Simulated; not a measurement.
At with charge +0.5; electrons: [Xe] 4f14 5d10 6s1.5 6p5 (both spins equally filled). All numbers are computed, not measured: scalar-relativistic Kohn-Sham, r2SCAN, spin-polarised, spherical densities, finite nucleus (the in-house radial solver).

```
Z 85
configuration [Xe] 4f14 5d10 6p2.5 6p2.5 6s0.75 6s0.75
relativity scalar-relativistic
functional r2scan,r2scan
spin polarised
nucleus finite rms 5.5391 fm
c 137.035999084
```

Launched within a batch that task.json describes:
```bash
python run_ks.py task.json out
```

Wanted: the radial probability densities P² of 6p, 5p, 5d and 6s, each times its occupation.

5p: outer maximum at 0.820 bohr, ⟨r⟩ = 0.896 bohr, 3 nodes, eigenvalue −124.8 eV; 5d: outer maximum at 0.963 bohr, ⟨r⟩ = 1.12 bohr, 2 nodes, eigenvalue −45.8 eV; 6s: outer maximum at 1.71 bohr, ⟨r⟩ = 1.95 bohr, 5 nodes, eigenvalue −24.6 eV; 6p: outer maximum at 2.14 bohr, ⟨r⟩ = 2.52 bohr, 4 nodes, eigenvalue −11.1 eV.

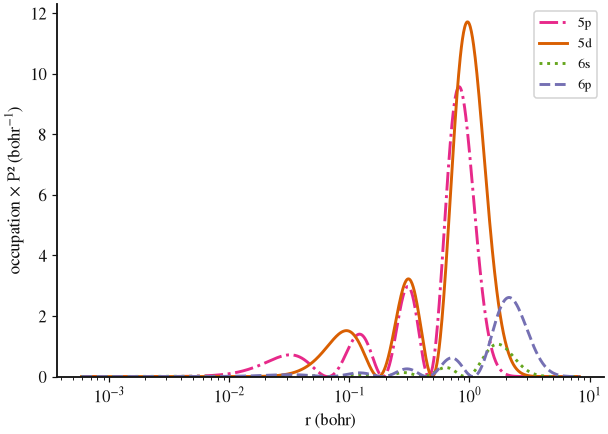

Run time: the run behind this took 0.4 s on one thread of Intel Xeon Platinum 8259CL. The host was shared with other jobs.
